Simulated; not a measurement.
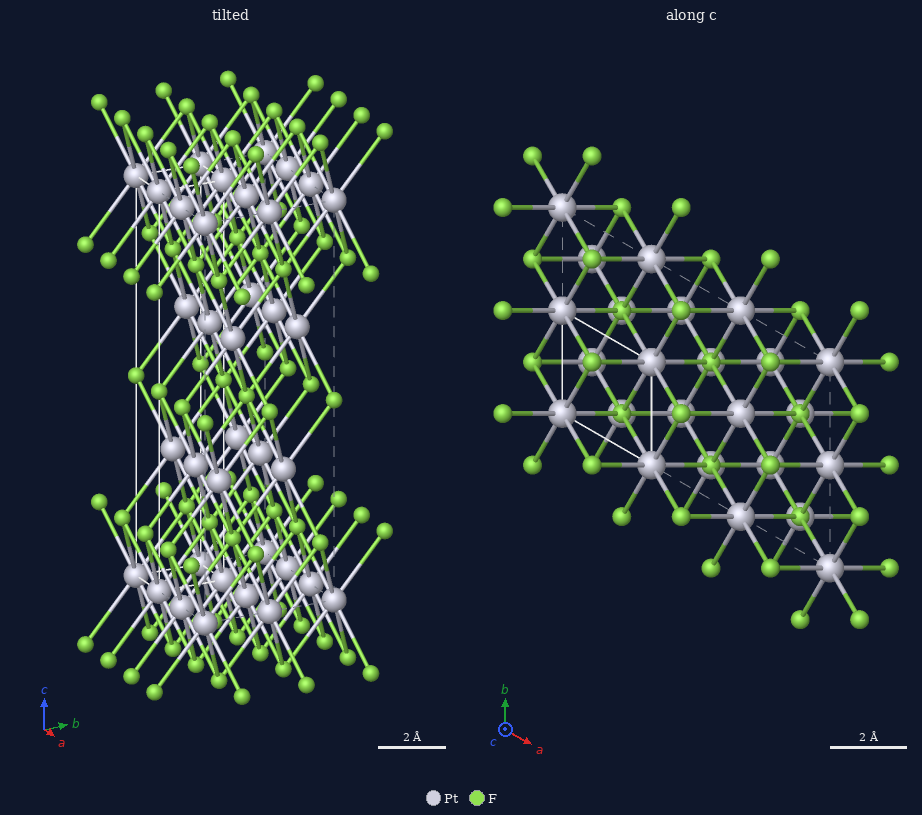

The figure gives a ball-and-stick picture of the atoms, viewed slightly off an axis and along the c axis. The conventional unit cell (solid box) is repeated to 3×2×1 cells. Some neighbours outside the box are added. Cell: a = 2.721 Å, b = 2.721 Å, c = 12.202 Å, α = 90.00°, β = 90.00°, γ = 120.00°.

- The formula is PtF.
- The lattice is rhombohedral (trigonal R) and the space group R-3m (No. 166).
- It has 6 atoms to the cell (3 Pt, 3 F).
- Each Pt has six F at about 2.6 Å. The neighbours of F are six Pt at about 2.6 Å. Some metal-metal contacts may not be counted.
- The bonds build a three-dimensional framework.

The cell started as a textbook structure type filled with these elements (whether it is the usual form wasn't checked). This is the structure after a relaxation with the program, DFT PBE, scalar-relativistic, plane waves, PAW.

The PBE cell relaxation behind this (2 atoms in its input) needed 3.5 min of wall time on one thread of Arm Neoverse V1, with a peak memory of 0.79 GiB. The host was shared, and the program was a development build.
